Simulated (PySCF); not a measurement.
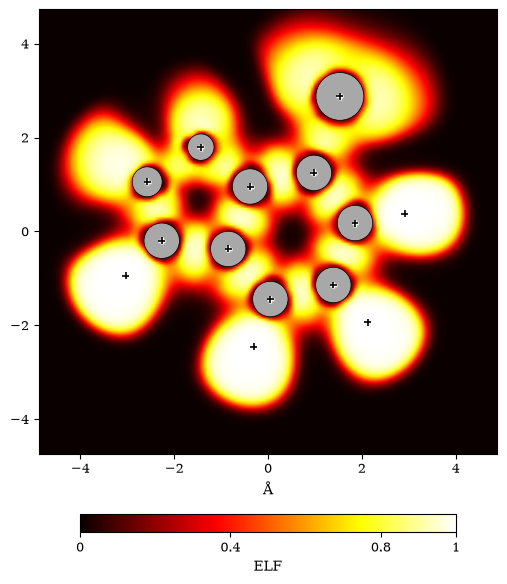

The ELF on a plane through atoms (crosses mark nuclei in the plane; grey discs cover the cores).

Theory: PySCF 2.14.0, PBE0/pcSseg-1, SCF density, gas phase, non-relativistic.

Candidates:
A. C6H7F3O (SMILES C=CCC(=C)OC(F)(F)F)
B. C7H4ClNO (SMILES Clc1cccc2cnoc12)
C. C4H8F2O2Si

> Which system is this?

Candidate B: C7H4ClNO on the molecular plane, which holds Cl, C, N, O and H. C–N (1.29 Å): the ELF peaks at about 0.90 between the atoms; localised, covalent bonding. C–O (1.34 Å): the ELF peaks at about 0.90 between the atoms (a shared but strongly polarised pair).

Cost: 3 timed runs behind this (PBE0/pcSseg-1 NMR shielding; inputs of 14 to 17 atoms) took 66 to 77 s of wall time each, on one thread (processor not recorded).
